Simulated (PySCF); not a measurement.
# C3H7BGe: NMR shieldings, spin-spin couplings, relativistic core levels

Aim: compute the NMR shieldings, spin-spin couplings, relativistic core levels of C3H7BGe (`CC#C[BH][GeH3]`).

Computed with PySCF 2.14.0 and routines of our own; the level stands in each step. Atoms count from 0.

## 1. The system as given

12 atoms, charge 0, multiplicity 1; geometry from: GFN2-xTB.

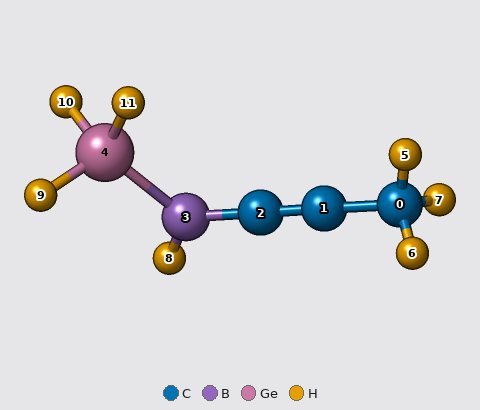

The starting geometry (carbon blue, boron purple, germanium pink, hydrogen amber).

## 2. Geometry optimisation at PBE0-D3(BJ)/def2-SVP

Job settings and geometry (Å):

```
{"job": {"xc": "PBE0", "basis": "def2-SVP", "d3": "d3bj", "grid": 1, "maxiter": 30, "shake": 0.01, "kind": "geom"}, "charge": 0, "multiplicity": 1}
C      2.507630     1.313700     0.433140
C      1.397810     0.388920     0.332280
C      0.475000    -0.408490     0.250140
B     -0.611420    -1.347300     0.145780
Ge    -2.449450    -0.706160    -0.478100
H      2.225830     2.274650    -0.079970
H      2.699310     1.549610     1.479510
H      3.404850     0.926880    -0.023910
H     -0.485830    -2.472030     0.444930
H     -3.568970    -0.924120     0.517340
H     -2.983630    -1.380540    -1.689330
H     -2.571450     0.756610    -0.796700
```

The run is started by

```bash
> OMP_NUM_THREADS=1 python heavy_run.py task.json out
```

The driver reads the jobs from task.json and runs them one after another.

What it wrote:

```text
step   0  E = -2219.49268312  max force = 0.029627
step   1  E = -2219.50017779  max force = 0.005969
step   2  E = -2219.50048983  max force = 0.000888
step   3  E = -2219.50050750  max force = 0.000312
step   4  E = -2219.50051295  max force = 0.000287
optimisation converged
```

It took 20 s on 1 thread of Intel Xeon 6975P-C, shared host; peak memory 0.5 GiB.

Along the way:

```csv
step,energy from step 0 (eV),largest force component (eV/Å)
0,0.0000,1.5235
1,-0.2039,0.3069
2,-0.2124,0.0457
3,-0.2129,0.0160
4,-0.2131,0.0148
```

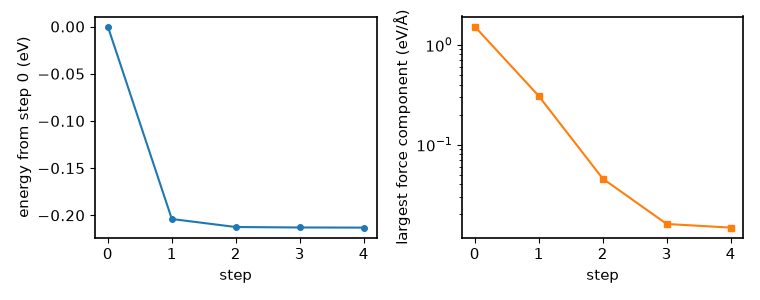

Energy and largest force along the relaxation.

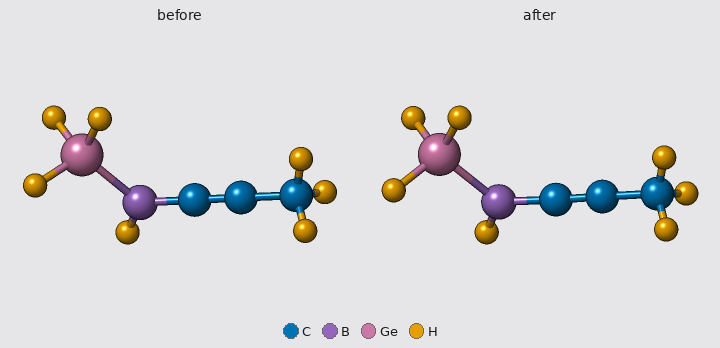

Before and after, at one scale.

Distances of close pairs at the start and the end, largest changes first:

```csv
bond,before (Å),after (Å),change (Å)
Ge4–H10,1.486,1.545,+0.059
C2–B3,1.440,1.494,+0.054
B3–H8,1.171,1.210,+0.039
Ge4–H11,1.502,1.541,+0.039
Ge4–H9,1.514,1.546,+0.032
C0–H5,1.125,1.101,-0.024
C0–H7,1.079,1.101,+0.023
B3–Ge4,2.044,2.065,+0.021
```

The final coordinates are the input of the step that follows.

```csv
at the end point,value
point group (found at 0.08 Å tolerance),C1
"rotational constants (GHz, main isotopes)","13.765, 0.923, 0.879"
dipole moment (D),2.84
```

## 3. NMR shieldings: PBE0/pcJ-1 Ge:dyall-v2z, spin–orbit

Job settings and geometry (Å):

```
{"job": {"kind": "hnmr", "xc": "PBE0", "basis": {"default": "pcJ-1", "Ge": "dyall-v2z"}, "rel": "so"}, "charge": 0, "multiplicity": 1}
C      2.556178     1.471652     0.275366
C      1.461154     0.530427     0.182301
C      0.539592    -0.275202     0.113884
B     -0.611217    -1.222611     0.013305
Ge    -2.477631    -0.594045    -0.607491
H      2.341934     2.410602    -0.258101
H      2.743682     1.717622     1.333331
H      3.485324     1.038504    -0.127192
H     -0.458805    -2.387576     0.302139
H     -3.528997    -0.892528     0.485294
H     -2.919152    -1.378805    -1.862552
H     -2.553133     0.909138    -0.939315
```

Level: PBE0/pcJ-1 Ge:dyall-v2z GIAO NMR shielding, X2C with spin-orbit coupling, screened-nuclear two-electron part, Gaussian nuclei, gas phase.

What it wrote:

```text
spin-free SCF
coarse grid: 45440 points
cycle   1  E = -2241.7110442701  dE =  2.170e-01  |g| = 4.960e-01  |ddm| = 2.930e+00
cycle   2  E = -2241.6812582793  dE =  2.979e-02  |g| = 6.656e-01  |ddm| = 7.278e-01
cycle   3  E = -2241.7410489796  dE = -5.979e-02  |g| = 1.539e-01  |ddm| = 4.467e-01
cycle   4  E = -2241.7447601039  dE = -3.711e-03  |g| = 1.013e-01  |ddm| = 1.676e-01
cycle   5  E = -2241.7472390264  dE = -2.479e-03  |g| = 1.457e-02  |ddm| = 7.230e-02
cycle   6  E = -2241.7472782220  dE = -3.920e-05  |g| = 2.496e-03  |ddm| = 1.181e-02
cycle   7  E = -2241.7472793020  dE = -1.080e-06  |g| = 7.506e-04  |ddm| = 2.799e-03
final grid: 95480 points
cycle   8  E = -2241.7474086872  dE =  9.038e-08  |g| = 1.185e-03  |ddm| = 2.718e-03
cycle   9  E = -2241.7474079397  dE =  7.475e-07  |g| = 1.982e-03  |ddm| = 2.615e-03
cycle  10  E = -2241.7474089787  dE = -1.039e-06  |g| = 4.833e-04  |ddm| = 1.728e-03
cycle  11  E = -2241.7474090331  dE = -5.443e-08  |g| = 1.188e-04  |ddm| = 3.892e-04
cycle  12  E = -2241.7474090362  dE = -3.089e-09  |g| = 2.541e-05  |ddm| = 8.983e-05
converged SCF energy = -2241.7474090362
two-component SCF
cycle   1  E = -2241.7101195855  dE = -2.242e+03  |FDS-SDF| = 1.504e+01
cycle   2  E = -2241.7903129262  dE = -8.019e-02  |FDS-SDF| = 7.129e-02
cycle   3  E = -2241.7903681193  dE = -5.519e-05  |FDS-SDF| = 2.464e-03
cycle   4  E = -2241.7903687154  dE = -5.961e-07  |FDS-SDF| = 1.459e-03
cycle   5  E = -2241.7903688091  dE = -9.367e-08  |FDS-SDF| = 4.707e-04
cycle   6  E = -2241.7903688258  dE = -1.673e-08  |FDS-SDF| = 4.126e-05
converged, E = -2241.7903688258

Field gradients (au) and densities at the nuclei (bohr^-3)
atom        Vxx        Vyy        Vzz        centre      nuclear mean
  0 C     -0.0534    -0.0729     0.1263        125.672        125.670
  1 C     -0.0932    -0.3250     0.4182        126.099        126.096
  2 C      0.1288     0.2073    -0.3361        126.099        126.097
  3 B     -0.2244    -0.2792     0.5036         70.907         70.907
  4 Ge     0.1825     0.2704    -0.4529      29255.565      29226.189
  5 H     -0.1342    -0.1457     0.2799          0.467          0.467
  6 H     -0.1334    -0.1462     0.2796          0.462          0.462
  7 H     -0.1340    -0.1461     0.2802          0.465          0.465
  8 H     -0.0861    -0.1094     0.1955          0.449          0.449
  9 H     -0.0660    -0.0675     0.1334          0.404          0.404
 10 H     -0.0662    -0.0677     0.1339          0.404          0.404
 11 H     -0.0669    -0.0686     0.1355          0.407          0.407
without picture change
  4 Ge                          -0.4664                     45024.298

Core orbital energies (eV)
atom   shell        mean    spread
  4 Ge 1s       -11005.450   0.000
  4 Ge 2s        -1390.316   0.000
  4 Ge 3s         -175.750   0.000
  4 Ge 4s          -15.904   0.000
  4 Ge 2p1/2     -1235.006   0.000
  4 Ge 2p3/2     -1203.246   0.007
  4 Ge 3p1/2      -124.145   0.000
  4 Ge 3p3/2      -119.801   0.021
  4 Ge 3d3/2       -32.360   0.027
  4 Ge 3d5/2       -31.773   0.058

Shielding tensors (ppm)
atom      isotropic    diamagn.    paramagn.     s11        s22        s33       span
  0 C       176.30      251.00      -74.71     169.96     171.07     187.86      17.91
  1 C        -1.10      260.98     -262.08     -35.34      10.13      21.92      57.27
  2 C        83.19      251.86     -168.67     -15.49      -9.93     274.99     290.49
  3 B         9.04      195.13     -186.09    -109.03      -0.32     136.48     245.51
  4 Ge     1859.31     2651.43     -792.12    1798.62    1859.42    1919.90     121.27
  5 H        28.76       29.46       -0.70      24.22      27.38      34.70      10.48
  6 H        28.78       28.81       -0.03      24.90      26.81      34.62       9.72
  7 H        28.81       28.51        0.30      24.53      26.84      35.06      10.52
  8 H        22.55       29.07       -6.52      15.40      25.01      27.23      11.82
  9 H        27.52       27.50        0.02      21.92      22.72      37.91      15.99
 10 H        27.52       27.44        0.08      21.92      22.71      37.93      16.01
 11 H        27.94       28.58       -0.64      22.38      23.93      37.51      15.14
```

Run time: 86 s. Hardware: 1 thread of Intel Xeon 6975P-C, shared host; peak memory 1.5 GiB.

In short:

```csv
quantity,value
energy from spin-orbit coupling,-0.0430 Eh
```

## 4. Spin-spin couplings: PBE0/pcJ-1 Ge:dyall-v2z, spin–orbit

Settings changed since step 3:

```diff
@@ -1,2 +1,2 @@
-{"job": {"kind": "hnmr", "xc": "PBE0", "basis": {"default": "pcJ-1", "Ge": "dyall-v2z"}, "rel": "so"}, "charge": 0, "multiplicity": 1}
+{"job": {"kind": "hj", "xc": "PBE0", "basis": {"default": "pcJ-1", "Ge": "dyall-v2z"}, "rel": "so", "atoms": [4]}, "charge": 0, "multiplicity": 1}
 C      2.556178     1.471652     0.275366
```

Method: PBE0/pcJ-1 Ge:dyall-v2z indirect spin-spin coupling, X2C with spin-orbit coupling, screened-nuclear two-electron part, Gaussian nuclei, gas phase.

What it wrote:

```text
spin-free SCF
coarse grid: 45440 points
cycle   1  E = -2241.7110442701  dE =  2.170e-01  |g| = 4.960e-01  |ddm| = 2.930e+00
cycle   2  E = -2241.6812582793  dE =  2.979e-02  |g| = 6.656e-01  |ddm| = 7.278e-01
cycle   3  E = -2241.7410489796  dE = -5.979e-02  |g| = 1.539e-01  |ddm| = 4.467e-01
cycle   4  E = -2241.7447601039  dE = -3.711e-03  |g| = 1.013e-01  |ddm| = 1.676e-01
cycle   5  E = -2241.7472390264  dE = -2.479e-03  |g| = 1.457e-02  |ddm| = 7.230e-02
cycle   6  E = -2241.7472782220  dE = -3.920e-05  |g| = 2.496e-03  |ddm| = 1.181e-02
cycle   7  E = -2241.7472793020  dE = -1.080e-06  |g| = 7.506e-04  |ddm| = 2.799e-03
final grid: 95480 points
cycle   8  E = -2241.7474086872  dE =  9.038e-08  |g| = 1.185e-03  |ddm| = 2.718e-03
cycle   9  E = -2241.7474079397  dE =  7.475e-07  |g| = 1.982e-03  |ddm| = 2.615e-03
cycle  10  E = -2241.7474089787  dE = -1.039e-06  |g| = 4.833e-04  |ddm| = 1.728e-03
cycle  11  E = -2241.7474090331  dE = -5.443e-08  |g| = 1.188e-04  |ddm| = 3.892e-04
cycle  12  E = -2241.7474090362  dE = -3.089e-09  |g| = 2.541e-05  |ddm| = 8.983e-05
converged SCF energy = -2241.7474090362
two-component SCF
cycle   1  E = -2241.7101195855  dE = -2.242e+03  |FDS-SDF| = 1.504e+01
cycle   2  E = -2241.7903129262  dE = -8.019e-02  |FDS-SDF| = 7.129e-02
cycle   3  E = -2241.7903681193  dE = -5.519e-05  |FDS-SDF| = 2.464e-03
cycle   4  E = -2241.7903687154  dE = -5.961e-07  |FDS-SDF| = 1.459e-03
cycle   5  E = -2241.7903688091  dE = -9.367e-08  |FDS-SDF| = 4.707e-04
cycle   6  E = -2241.7903688258  dE = -1.673e-08  |FDS-SDF| = 4.126e-05
converged, E = -2241.7903688258

Indirect spin-spin couplings
  i        j     bonds      J/Hz   K/1e19 T2/J   anisotropy/Hz
  4  73Ge   0  13C    4        0.70       -6.61         0.1
  4  73Ge   1  13C    3       -2.09       19.81        -5.6
  4  73Ge   2  13C    2       -1.59       15.05         2.1
  4  73Ge   3  11B    1      -35.32      261.88       -25.1
  4  73Ge   5   1H    5       -2.78        6.62        -0.5
  4  73Ge   6   1H    5        0.14       -0.34        -0.3
  4  73Ge   7   1H    5       -1.32        3.13        -0.5
  4  73Ge   8   1H    2       -3.73        8.88        -1.8
  4  73Ge   9   1H    1      -80.87      192.42       -19.2
  4  73Ge  10   1H    1      -81.12      193.01       -19.1
  4  73Ge  11   1H    1      -87.35      207.84       -18.4
```

It took 71 s on 1 thread of Intel Xeon 6975P-C, shared host; peak memory 1.1 GiB.

Key values:

```csv
quantity,value
energy from spin-orbit coupling,-0.0430 Eh
```

## 5. Relativistic core levels: PBE0/pcJ-1 Ge:dyall-v2z, spin–orbit

Settings changed since step 4:

```diff
@@ -1,2 +1,2 @@
-{"job": {"kind": "hj", "xc": "PBE0", "basis": {"default": "pcJ-1", "Ge": "dyall-v2z"}, "rel": "so", "atoms": [4]}, "charge": 0, "multiplicity": 1}
+{"job": {"kind": "hxps", "xc": "PBE0", "basis": {"default": "pcJ-1", "Ge": "dyall-v2z"}, "rel": "so", "holes": [[4, "2p"]]}, "charge": 0, "multiplicity": 1}
 C      2.556178     1.471652     0.275366
```

With the program's defaults for keys left out, this is: PBE0/pcJ-1 Ge:dyall-v2z core ionisation, delta-SCF with one localised hole, X2C with spin-orbit coupling, screened-nuclear two-electron part, Gaussian nuclei, gas phase.

What it wrote:

```text
spin-free SCF
coarse grid: 45440 points
cycle   1  E = -2241.7110442701  dE =  2.170e-01  |g| = 4.960e-01  |ddm| = 2.930e+00
cycle   2  E = -2241.6812582793  dE =  2.979e-02  |g| = 6.656e-01  |ddm| = 7.278e-01
cycle   3  E = -2241.7410489796  dE = -5.979e-02  |g| = 1.539e-01  |ddm| = 4.467e-01
cycle   4  E = -2241.7447601039  dE = -3.711e-03  |g| = 1.013e-01  |ddm| = 1.676e-01
cycle   5  E = -2241.7472390264  dE = -2.479e-03  |g| = 1.457e-02  |ddm| = 7.230e-02
cycle   6  E = -2241.7472782220  dE = -3.920e-05  |g| = 2.496e-03  |ddm| = 1.181e-02
cycle   7  E = -2241.7472793020  dE = -1.080e-06  |g| = 7.506e-04  |ddm| = 2.799e-03
final grid: 95480 points
cycle   8  E = -2241.7474086872  dE =  9.038e-08  |g| = 1.185e-03  |ddm| = 2.718e-03
cycle   9  E = -2241.7474079397  dE =  7.475e-07  |g| = 1.982e-03  |ddm| = 2.615e-03
cycle  10  E = -2241.7474089787  dE = -1.039e-06  |g| = 4.833e-04  |ddm| = 1.728e-03
cycle  11  E = -2241.7474090331  dE = -5.443e-08  |g| = 1.188e-04  |ddm| = 3.892e-04
cycle  12  E = -2241.7474090362  dE = -3.089e-09  |g| = 2.541e-05  |ddm| = 8.983e-05
converged SCF energy = -2241.7474090362
two-component SCF
cycle   1  E = -2241.7101195855  dE = -2.242e+03  |FDS-SDF| = 1.504e+01
cycle   2  E = -2241.7903129262  dE = -8.019e-02  |FDS-SDF| = 7.129e-02
cycle   3  E = -2241.7903681193  dE = -5.519e-05  |FDS-SDF| = 2.464e-03
cycle   4  E = -2241.7903687154  dE = -5.961e-07  |FDS-SDF| = 1.459e-03
cycle   5  E = -2241.7903688091  dE = -9.367e-08  |FDS-SDF| = 4.707e-04
cycle   6  E = -2241.7903688258  dE = -1.673e-08  |FDS-SDF| = 4.126e-05
converged, E = -2241.7903688258

Field gradients (au) and densities at the nuclei (bohr^-3)
atom        Vxx        Vyy        Vzz        centre      nuclear mean
  0 C     -0.0534    -0.0729     0.1263        125.672        125.670
  1 C     -0.0932    -0.3250     0.4182        126.099        126.096
  2 C      0.1288     0.2073    -0.3361        126.099        126.097
  3 B     -0.2244    -0.2792     0.5036         70.907         70.907
  4 Ge     0.1825     0.2704    -0.4529      29255.565      29226.189
  5 H     -0.1342    -0.1457     0.2799          0.467          0.467
  6 H     -0.1334    -0.1462     0.2796          0.462          0.462
  7 H     -0.1340    -0.1461     0.2802          0.465          0.465
  8 H     -0.0861    -0.1094     0.1955          0.449          0.449
  9 H     -0.0660    -0.0675     0.1334          0.404          0.404
 10 H     -0.0662    -0.0677     0.1339          0.404          0.404
 11 H     -0.0669    -0.0686     0.1355          0.407          0.407
without picture change
  4 Ge                          -0.4664                     45024.298

Core orbital energies (eV)
atom   shell        mean    spread
  4 Ge 1s       -11005.450   0.000
  4 Ge 2s        -1390.316   0.000
  4 Ge 3s         -175.750   0.000
  4 Ge 4s          -15.904   0.000
  4 Ge 2p1/2     -1235.006   0.000
  4 Ge 2p3/2     -1203.246   0.007
  4 Ge 3p1/2      -124.145   0.000
  4 Ge 3p3/2      -119.801   0.021
  4 Ge 3d3/2       -32.360   0.027
  4 Ge 3d5/2       -31.773   0.058

hole in 2p3/2 of atom 4
cycle   1  E = -2195.8433298961  dE = -2.196e+03  |FDS-SDF| = 6.562e+00
cycle   2  E = -2195.7453620671  dE =  9.797e-02  |FDS-SDF| = 5.634e+00
cycle   3  E = -2196.9332709868  dE = -1.188e+00  |FDS-SDF| = 6.233e-01
cycle   4  E = -2196.9462927029  dE = -1.302e-02  |FDS-SDF| = 2.074e-01
cycle   5  E = -2196.9564643187  dE = -1.017e-02  |FDS-SDF| = 7.209e-02
cycle   6  E = -2196.9576198322  dE = -1.156e-03  |FDS-SDF| = 1.145e-02
cycle   7  E = -2196.9576543784  dE = -3.455e-05  |FDS-SDF| = 1.392e-03
cycle   8  E = -2196.9576549527  dE = -5.743e-07  |FDS-SDF| = 4.116e-04
cycle   9  E = -2196.9576550109  dE = -5.821e-08  |FDS-SDF| = 1.136e-04
converged, E = -2196.9576550109

Core binding energies (eV)
atom   line    delta-SCF   -orbital   splitting
  4 Ge 2p3/2    1219.962    1203.25    31.759
```

Run time: 52 s. Hardware: 1 thread of Intel Xeon 6975P-C, shared host; peak memory 1.3 GiB.

Key values:

```csv
quantity,value
energy from spin-orbit coupling,-0.0430 Eh
```

## 6. NMR shieldings: PBE0/pcJ-1 Ge:dyall-v2z, spin-free

Settings changed since step 5:

```diff
@@ -1,2 +1,2 @@
-{"job": {"kind": "hxps", "xc": "PBE0", "basis": {"default": "pcJ-1", "Ge": "dyall-v2z"}, "rel": "so", "holes": [[4, "2p"]]}, "charge": 0, "multiplicity": 1}
+{"job": {"kind": "hnmr", "xc": "PBE0", "basis": {"default": "pcJ-1", "Ge": "dyall-v2z"}, "rel": "sf"}, "charge": 0, "multiplicity": 1}
 C      2.556178     1.471652     0.275366
```

Level: PBE0/pcJ-1 Ge:dyall-v2z GIAO NMR shielding, spin-free X2C, Gaussian nuclei, gas phase.

What it wrote:

```text
spin-free SCF
coarse grid: 45440 points
cycle   1  E = -2241.7110442701  dE =  2.170e-01  |g| = 4.960e-01  |ddm| = 2.930e+00
cycle   2  E = -2241.6812582793  dE =  2.979e-02  |g| = 6.656e-01  |ddm| = 7.278e-01
cycle   3  E = -2241.7410489796  dE = -5.979e-02  |g| = 1.539e-01  |ddm| = 4.467e-01
cycle   4  E = -2241.7447601039  dE = -3.711e-03  |g| = 1.013e-01  |ddm| = 1.676e-01
cycle   5  E = -2241.7472390264  dE = -2.479e-03  |g| = 1.457e-02  |ddm| = 7.230e-02
cycle   6  E = -2241.7472782220  dE = -3.920e-05  |g| = 2.496e-03  |ddm| = 1.181e-02
cycle   7  E = -2241.7472793020  dE = -1.080e-06  |g| = 7.506e-04  |ddm| = 2.799e-03
final grid: 95480 points
cycle   8  E = -2241.7474086872  dE =  9.038e-08  |g| = 1.185e-03  |ddm| = 2.718e-03
cycle   9  E = -2241.7474079397  dE =  7.475e-07  |g| = 1.982e-03  |ddm| = 2.615e-03
cycle  10  E = -2241.7474089787  dE = -1.039e-06  |g| = 4.833e-04  |ddm| = 1.728e-03
cycle  11  E = -2241.7474090331  dE = -5.443e-08  |g| = 1.188e-04  |ddm| = 3.892e-04
cycle  12  E = -2241.7474090362  dE = -3.089e-09  |g| = 2.541e-05  |ddm| = 8.983e-05
converged SCF energy = -2241.7474090362
check of the scalar solution
cycle   1  E = -2241.7474090362  dE = -2.242e+03  |FDS-SDF| = 2.541e-05
cycle   2  E = -2241.7474090362  dE =  3.229e-11  |FDS-SDF| = 3.146e-05
converged, E = -2241.7474090362

Field gradients (au) and densities at the nuclei (bohr^-3)
atom        Vxx        Vyy        Vzz        centre      nuclear mean
  0 C     -0.0534    -0.0729     0.1263        125.672        125.670
  1 C     -0.0932    -0.3250     0.4182        126.099        126.096
  2 C      0.1288     0.2073    -0.3361        126.100        126.097
  3 B     -0.2244    -0.2792     0.5036         70.907         70.907
  4 Ge     0.1824     0.2703    -0.4527      29253.927      29224.551
  5 H     -0.1342    -0.1457     0.2799          0.467          0.467
  6 H     -0.1334    -0.1462     0.2796          0.462          0.462
  7 H     -0.1340    -0.1461     0.2802          0.465          0.465
  8 H     -0.0861    -0.1094     0.1955          0.449          0.449
  9 H     -0.0660    -0.0675     0.1334          0.404          0.404
 10 H     -0.0662    -0.0677     0.1339          0.404          0.404
 11 H     -0.0669    -0.0686     0.1355          0.407          0.407
without picture change
  4 Ge                          -0.4662                     45024.568

Core orbital energies (eV)
atom   shell        mean    spread
  4 Ge 1s       -11005.555   0.000
  4 Ge 2s        -1390.336   0.000
  4 Ge 3s         -175.753   0.000
  4 Ge 4s          -15.904   0.000
  4 Ge 2p        -1213.687   0.012
  4 Ge 3p         -121.227   0.036
  4 Ge 3d          -32.008   0.090

Shielding tensors (ppm)
atom      isotropic    diamagn.    paramagn.     s11        s22        s33       span
  0 C       175.12      251.92      -76.80     168.79     169.86     186.72      17.93
  1 C        -2.24      262.05     -264.29     -36.59       9.15      20.73      57.31
  2 C        82.45      252.96     -170.51     -16.11     -10.38     273.83     289.93
  3 B         7.63      195.66     -188.03    -110.92      -0.73     134.53     245.46
  4 Ge     1668.40     2768.45    -1100.05    1609.52    1669.40    1726.29     116.77
  5 H        28.74       29.48       -0.73      24.19      27.35      34.68      10.49
  6 H        28.77       28.82       -0.06      24.87      26.80      34.62       9.75
  7 H        28.80       28.53        0.26      24.50      26.83      35.06      10.57
  8 H        22.68       29.09       -6.41      15.60      25.10      27.35      11.76
  9 H        27.40       27.61       -0.21      21.64      22.54      38.02      16.38
 10 H        27.40       27.56       -0.15      21.64      22.54      38.03      16.39
 11 H        27.59       28.61       -1.02      21.58      23.55      37.65      16.07
```

It took 35 s on 1 thread of Intel Xeon 6975P-C, shared host; peak memory 1.3 GiB.

(Continued in part 2 of 2.)
